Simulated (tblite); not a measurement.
## Run report: Si₃NH₇ClF, geometry relaxation (part 1 of 2)

- system: Si₃NH₇ClF
- method: GFN2-xTB geometry optimisation, gas phase (tblite 0.8.0)

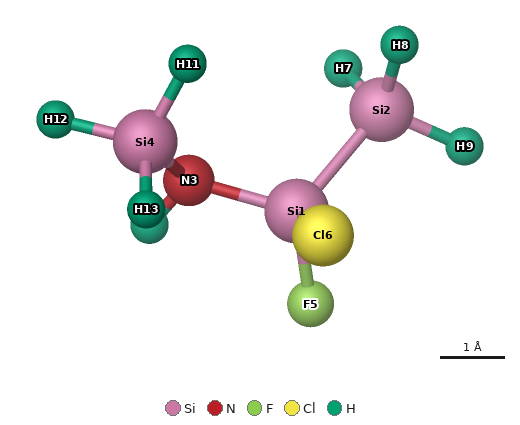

Figure 1. The starting structure (ball-and-stick view, seen at a tilt; atoms are numbered from 1 in the order of the input).

Input file
```
{"job": {"kind": "relax", "xc": "GFN2-xTB", "basis": "xTB"}, "charge": 0, "multiplicity": 1}
Si    -0.554964    -0.833294    -0.288459
Si    -2.199573     0.685379    -0.274840
N      0.687233    -0.413566     0.894878
Si     2.116344     0.350359     0.197198
F     -1.164167    -2.371083     0.081880
Cl     0.357215    -0.969464    -2.150202
H     -2.469523     1.175325     1.083962
H     -1.849095     1.822458    -1.140333
H     -3.485576     0.091785    -0.762187
H      0.938001    -1.172514     1.550981
H      1.804587     1.634855    -0.435277
H      3.056523     0.630380     1.295851
H      2.768312    -0.588424    -0.714363
```

The first line tells a small driver script what to run in tblite; the rest is the geometry in Å.

Launch command:
```bash
OMP_NUM_THREADS=1 python <driver script> task.json out
```

The program's output
```
step      E/eV     max force
  0    -574.05812    1.621
  1    -574.16460    0.960
  2    -574.22088    0.714
  3    -574.24459    0.746
  4    -574.31387    0.591
  5    -574.32921    0.583
  6    -574.36355    0.536
  7    -574.38147    0.584
  8    -574.39786    0.414
  9    -574.40908    0.280
 10    -574.41865    0.295
 11    -574.42708    0.306
 12    -574.43487    0.352
 13    -574.44191    0.283
 14    -574.44662    0.168
 15    -574.44938    0.149
 16    -574.45170    0.126
 17    -574.45453    0.165
 18    -574.45886    0.230
 19    -574.46382    0.219
 20    -574.46706    0.132
 21    -574.46866    0.109
 22    -574.46972    0.102
 23    -574.47113    0.132
 24    -574.47309    0.138
 25    -574.47493    0.105
 26    -574.47612    0.075
 27    -574.47685    0.082
 28    -574.47750    0.101
 29    -574.47811    0.074
 30    -574.47855    0.064
 31    -574.47890    0.058
 32    -574.47926    0.072
 33    -574.47967    0.076
 34    -574.48003    0.051
 35    -574.48031    0.053
 36    -574.48058    0.051
 37    -574.48091    0.049
 38    -574.48124    0.042
 39    -574.48145    0.028
 40    -574.48154    0.021
 41    -574.48162    0.023
 42    -574.48173    0.031
 43    -574.48189    0.039
 44    -574.48206    0.033
 45    -574.48219    0.023
 46    -574.48225    0.018
 47    -574.48229    0.016
 48    -574.48235    0.022
 49    -574.48246    0.036
 50    -574.48268    0.061
 51    -574.48302    0.076
 52    -574.48340    0.058
 53    -574.48369    0.053
 54    -574.48394    0.062
 55    -574.48429    0.080
 56    -574.48486    0.130
 57    -574.48570    0.155
 58    -574.48661    0.109
 59    -574.48725    0.039
 60    -574.48747    0.066
 61    -574.48794    0.060
 62    -574.48868    0.072
 63    -574.48967    0.061
 64    -574.48998    0.096
 65    -574.49029    0.163
 66    -574.49057    0.068
 67    -574.49087    0.039
 68    -574.49151    0.110
 69    -574.49220    0.147
 70    -574.49276    0.114
 71    -574.49308    0.050
 72    -574.49338    0.034
 73    -574.49388    0.053
 74    -574.49462    0.046
 75    -574.49493    0.048
 76    -574.49513    0.033
 77    -574.49536    0.044
 78    -574.49552    0.043
 79    -574.49571    0.041
 80    -574.49593    0.040
 81    -574.49608    0.038
 82    -574.49626    0.029
 83    -574.49636    0.022
 84    -574.49643    0.018
 85    -574.49649    0.020
 86    -574.49656    0.026
 87    -574.49661    0.021
 88    -574.49666    0.016
 89    -574.49670    0.019
 90    -574.49676    0.022
 91    -574.49685    0.034
 92    -574.49697    0.035
 93    -574.49706    0.025
 94    -574.49712    0.019
 95    -574.49717    0.022
 96    -574.49724    0.025
 97    -574.49735    0.031
 98    -574.49747    0.037
 99    -574.49756    0.032
100    -574.49762    0.019
101    -574.49766    0.021
102    -574.49770    0.015
103    -574.49773    0.015
104    -574.49776    0.012
105    -574.49778    0.010
106    -574.49779    0.010
107    -574.49781    0.014
108    -574.49784    0.017
109    -574.49787    0.018
110    -574.49791    0.015
111    -574.49794    0.011
112    -574.49796    0.011
113    -574.49798    0.014
114    -574.49801    0.019
115    -574.49807    0.023
116    -574.49815    0.020
117    -574.49823    0.018
118    -574.49830    0.020
119    -574.49837    0.027
120    -574.49846    0.030
121    -574.49857    0.023
122    -574.49871    0.039
123    -574.49888    0.050
124    -574.49911    0.054
125    -574.49940    0.053
126    -574.49973    0.052
127    -574.50001    0.047
128    -574.49991    0.079
129    -574.50035    0.050
130    -574.50050    0.060
131    -574.50079    0.047
132    -574.50125    0.051
133    -574.50146    0.048
134    -574.50164    0.026
135    -574.50170    0.039
136    -574.50179    0.021
137    -574.50186    0.024
138    -574.50198    0.029
139    -574.50208    0.026
140    -574.50216    0.024
141    -574.50220    0.017
142    -574.50222    0.012
143    -574.50223    0.010
144    -574.50224    0.007
```

Trajectory as extended XYZ (Å, eV, eV/Å), 25 frames, from step=0 to step=144
```
13
Properties=species:S:1:pos:R:3:forces:R:3 step=0 energy=-574.05812
Si   -0.5550   -0.8333   -0.2885    0.6790  -1.4170   0.3960
Si   -2.1996    0.6854   -0.2748   -1.0910   0.3950  -0.0880
N     0.6872   -0.4136    0.8949    0.0040  -0.9500  -0.5890
Si    2.1163    0.3504    0.1972    0.4850   0.0960   0.5070
F    -1.1642   -2.3711    0.0819    0.7560   1.3360  -0.2910
Cl    0.3572   -0.9695   -2.1502   -0.4570  -0.2070   0.4700
H    -2.4695    1.1753    1.0840    0.0210   0.0320  -0.0900
H    -1.8491    1.8225   -1.1403   -0.0990  -0.0400   0.0800
H    -3.4856    0.0918   -0.7622    0.4210   0.2500   0.1210
H     0.9380   -1.1725    1.5510   -0.3250   0.7550  -0.4990
H     1.8046    1.6349   -0.4353   -0.2480  -0.2200   0.0080
H     3.0565    0.6304    1.2959   -0.2440  -0.1280   0.0110
H     2.7683   -0.5884   -0.7144    0.0980   0.0980  -0.0380
13
Properties=species:S:1:pos:R:3:forces:R:3 step=6 energy=-574.36355
Si   -0.5565   -0.8139   -0.3040    0.3640  -0.3890   0.0570
Si   -2.2361    0.6989   -0.2657   -0.3120   0.1620  -0.0580
N     0.7783   -0.5088    0.7409   -0.0530   0.0570   0.1410
Si    2.1999    0.3497    0.2252   -0.0260  -0.0730   0.0270
F    -1.0537   -2.3055    0.0853   -0.0480  -0.0090   0.1150
Cl    0.2571   -1.0560   -2.1214   -0.0640  -0.0750  -0.3510
H    -2.4811    1.1999    1.0822   -0.0510   0.0640   0.1170
H    -1.8887    1.8280   -1.1255   -0.0390   0.1230  -0.0370
H    -3.4860    0.1197   -0.7698   -0.0100   0.0310   0.0220
H     0.8788   -1.0974    1.5506   -0.0740   0.0480   0.0340
H     1.7265    1.5687   -0.4227   -0.0080   0.0580   0.0190
H     3.0353    0.6045    1.3914   -0.0580  -0.0260   0.0730
H     2.8316   -0.5455   -0.7274    0.3790   0.0300  -0.1610
13
Properties=species:S:1:pos:R:3:forces:R:3 step=12 energy=-574.43487
Si   -0.5237   -0.8412   -0.3391   -0.3100   0.1070   0.1280
Si   -2.2502    0.7098   -0.2641    0.1090  -0.0330   0.0080
N     0.8090   -0.5307    0.7098   -0.0590  -0.1200   0.0250
Si    2.2392    0.3233    0.2236    0.0410   0.0220  -0.0480
F    -1.0285   -2.3093    0.1377   -0.0300   0.0420   0.0140
Cl    0.1781   -1.1246   -2.2027    0.0030  -0.0590  -0.0730
H    -2.5044    1.2249    1.0968    0.0430  -0.0960  -0.1720
H    -1.9297    1.8663   -1.1211   -0.0410  -0.0940   0.0970
H    -3.5106    0.1390   -0.7688    0.0950   0.0380   0.0680
H     0.8363   -1.0510    1.5743    0.0010   0.0780  -0.1320
H     1.7079    1.5385   -0.3977    0.1070   0.0320  -0.0040
H     2.9973    0.5780    1.4452   -0.0130  -0.0330  -0.0150
H     2.9845   -0.4807   -0.7549    0.0540   0.1160   0.1040
13
Properties=species:S:1:pos:R:3:forces:R:3 step=18 energy=-574.45886
Si   -0.5510   -0.8492   -0.3426   -0.0340  -0.0220  -0.1530
Si   -2.2468    0.7088   -0.2710    0.1550  -0.0810   0.0560
N     0.8158   -0.5549    0.6614    0.0330   0.0070  -0.0140
Si    2.2480    0.3225    0.2224    0.1100   0.0780  -0.0360
F    -1.0491   -2.3044    0.1712   -0.0720   0.0110   0.0180
Cl    0.1233   -1.1715   -2.2237   -0.0460  -0.0230   0.0850
H    -2.4978    1.2074    1.0785    0.0130   0.0130   0.1360
H    -1.9490    1.8705   -1.1017    0.0540   0.1000  -0.0860
H    -3.5013    0.1488   -0.7498   -0.1940  -0.0990  -0.0770
H     0.8153   -1.0197    1.5536    0.0180  -0.0200  -0.0070
H     1.7438    1.5519   -0.3943    0.0670   0.0190   0.0090
H     2.9749    0.5517    1.4701   -0.0480  -0.0130  -0.0040
H     3.0791   -0.4196   -0.7349   -0.0570   0.0290   0.0740
13
Properties=species:S:1:pos:R:3:forces:R:3 step=24 energy=-574.47309
Si   -0.5648   -0.8601   -0.3616    0.0840   0.0010  -0.0450
Si   -2.2481    0.7020   -0.2689   -0.1240   0.0560  -0.0260
N     0.8331   -0.5696    0.6069   -0.0210   0.0230  -0.0120
Si    2.2651    0.3416    0.2239   -0.0630  -0.0190   0.0400
F    -1.0937   -2.2870    0.2005   -0.0130   0.0220   0.0110
Cl    0.0741   -1.2302   -2.2371   -0.0090  -0.0390  -0.0060
H    -2.4779    1.1879    1.0991    0.0180  -0.0310  -0.0380
H    -1.9456    1.8783   -1.0995   -0.0120  -0.0820   0.0500
H    -3.5221    0.1387   -0.7485    0.0950   0.0560   0.0420
H     0.8119   -0.9978    1.5177    0.0230  -0.0220  -0.0100
H     1.7985    1.5815   -0.3909    0.0010   0.0750  -0.0020
H     2.9420    0.5330    1.5018   -0.0050   0.0330   0.0570
H     3.1327   -0.3761   -0.7045    0.0280  -0.0720  -0.0620
13
Properties=species:S:1:pos:R:3:forces:R:3 step=30 energy=-574.47855
Si   -0.5623   -0.8571   -0.3820    0.0110  -0.0020   0.0420
Si   -2.2526    0.6965   -0.2654    0.0210   0.0020  -0.0160
N     0.8318   -0.5617    0.5910    0.0120   0.0200   0.0060
Si    2.2672    0.3512    0.2264    0.0110   0.0040   0.0030
F    -1.1169   -2.2620    0.2114    0.0230  -0.0050   0.0020
Cl    0.0605   -1.2709   -2.2510    0.0060  -0.0340  -0.0140
H    -2.4635    1.1702    1.1064   -0.0040  -0.0080   0.0060
H    -1.9426    1.8651   -1.0924   -0.0100   0.0370  -0.0080
H    -3.5241    0.1443   -0.7433   -0.0080   0.0070   0.0150
H     0.8234   -1.0042    1.4963   -0.0280  -0.0150  -0.0550
H     1.8297    1.6110   -0.3811    0.0020  -0.0300   0.0180
H     2.9189    0.5418    1.5224   -0.0090   0.0070  -0.0250
H     3.1361   -0.3821   -0.6996   -0.0280   0.0170   0.0260
13
Properties=species:S:1:pos:R:3:forces:R:3 step=36 energy=-574.48058
Si   -0.5590   -0.8572   -0.3919   -0.0480   0.0030  -0.0170
Si   -2.2473    0.7002   -0.2701    0.0210  -0.0060   0.0050
N     0.8333   -0.5527    0.5779   -0.0340  -0.0050  -0.0050
Si    2.2730    0.3569    0.2309   -0.0150   0.0010  -0.0010
F    -1.1122   -2.2542    0.2230    0.0200   0.0080   0.0020
Cl    0.0474   -1.3109   -2.2574    0.0090  -0.0190  -0.0150
H    -2.4587    1.1570    1.1069    0.0140   0.0100   0.0180
H    -1.9502    1.8774   -1.0895    0.0020   0.0270  -0.0070
H    -3.5255    0.1531   -0.7316   -0.0210  -0.0130  -0.0180
H     0.8153   -1.0166    1.4708    0.0350  -0.0190   0.0270
H     1.8399    1.6184   -0.3711   -0.0070   0.0020  -0.0100
H     2.9075    0.5486    1.5327    0.0210   0.0000   0.0070
H     3.1418   -0.3777   -0.6916    0.0010   0.0110   0.0130
13
Properties=species:S:1:pos:R:3:forces:R:3 step=42 energy=-574.48173
Si   -0.5631   -0.8579   -0.3993    0.0190   0.0010  -0.0180
Si   -2.2456    0.7048   -0.2733   -0.0080   0.0070   0.0060
N     0.8225   -0.5441    0.5795    0.0030  -0.0050   0.0180
Si    2.2658    0.3608    0.2349   -0.0020   0.0020   0.0090
F    -1.1069   -2.2525    0.2277   -0.0080  -0.0060   0.0000
Cl    0.0494   -1.3327   -2.2615   -0.0110   0.0010   0.0290
H    -2.4491    1.1529    1.1096    0.0130   0.0050  -0.0150
H    -1.9526    1.8890   -1.0877   -0.0040  -0.0120   0.0130
H    -3.5268    0.1555   -0.7307    0.0080   0.0090  -0.0090
H     0.8239   -1.0338    1.4601    0.0040  -0.0040  -0.0210
H     1.8412    1.6225   -0.3707   -0.0240   0.0080  -0.0120
H     2.9095    0.5531    1.5329   -0.0040  -0.0040   0.0070
H     3.1372   -0.3754   -0.6825    0.0130  -0.0010  -0.0080
13
Properties=species:S:1:pos:R:3:forces:R:3 step=48 energy=-574.48235
Si   -0.5621   -0.8576   -0.4028   -0.0020  -0.0060   0.0140
Si   -2.2436    0.7055   -0.2742   -0.0080   0.0110  -0.0050
N     0.8202   -0.5395    0.5792    0.0070   0.0030  -0.0130
Si    2.2635    0.3662    0.2377    0.0010   0.0020  -0.0070
F    -1.1061   -2.2494    0.2312   -0.0120  -0.0030   0.0070
Cl    0.0437   -1.3529   -2.2590    0.0040   0.0020  -0.0120
H    -2.4362    1.1549    1.1090   -0.0050  -0.0030   0.0030
H    -1.9564    1.8947   -1.0815    0.0110  -0.0020  -0.0080
H    -3.5260    0.1617   -0.7360    0.0140   0.0050   0.0070
H     0.8311   -1.0498    1.4472    0.0080  -0.0170   0.0110
H     1.8293    1.6236   -0.3732   -0.0040  -0.0120   0.0070
H     2.9056    0.5531    1.5381   -0.0120   0.0080  -0.0070
H     3.1423   -0.3680   -0.6767   -0.0030   0.0130   0.0020
13
Properties=species:S:1:pos:R:3:forces:R:3 step=54 energy=-574.48394
Si   -0.5669   -0.8659   -0.3965    0.0100   0.0080  -0.0080
Si   -2.2266    0.7208   -0.2764    0.0220  -0.0210   0.0030
N     0.8191   -0.5471    0.5806    0.0120  -0.0600   0.0130
Si    2.2503    0.3766    0.2398   -0.0240   0.0050   0.0020
F    -1.1319   -2.2440    0.2498    0.0200   0.0150   0.0000
Cl    0.0363   -1.3869   -2.2492   -0.0130  -0.0060  -0.0070
H    -2.4137    1.1558    1.1116   -0.0130   0.0240  -0.0050
H    -1.9351    1.9056   -1.0881    0.0220   0.0020   0.0080
H    -3.5080    0.1830   -0.7423   -0.0260  -0.0010   0.0010
H     0.8768   -1.1161    1.4102   -0.0190  -0.0160   0.0020
H     1.7771    1.6146   -0.3754    0.0020   0.0330  -0.0090
H     2.8736    0.5763    1.5470    0.0100   0.0130  -0.0110
H     3.1542   -0.3306   -0.6719   -0.0040   0.0020   0.0110
13
Properties=species:S:1:pos:R:3:forces:R:3 step=60 energy=-574.48747
Si   -0.5649   -0.8768   -0.3940   -0.0070  -0.0400  -0.0150
Si   -2.1952    0.7393   -0.2789   -0.0180   0.0050   0.0040
N     0.8416   -0.6074    0.5663    0.0000  -0.0060   0.0250
Si    2.2201    0.3982    0.2458    0.0130   0.0110   0.0130
F    -1.1627   -2.2219    0.2883   -0.0090  -0.0390   0.0040
Cl   -0.0001   -1.4586   -2.2427   -0.0220   0.0050  -0.0120
H    -2.3880    1.1737    1.1098    0.0060   0.0230  -0.0270
H    -1.8819    1.9198   -1.0912    0.0190  -0.0170   0.0240
H    -3.4880    0.2239   -0.7467    0.0200   0.0070   0.0030
H     0.9367   -1.2344    1.3514    0.0010   0.0410  -0.0520
H     1.6917    1.6128   -0.3766   -0.0020  -0.0150   0.0210
H     2.8165    0.6263    1.5602    0.0190   0.0260   0.0050
H     3.1794   -0.2528   -0.6524   -0.0210   0.0000   0.0060
```

Run time: the GFN2-xTB geometry optimisation behind this (13 atoms in its input) took 3.6 s of wall time on one thread of Arm Neoverse V1. The host was shared with other jobs.
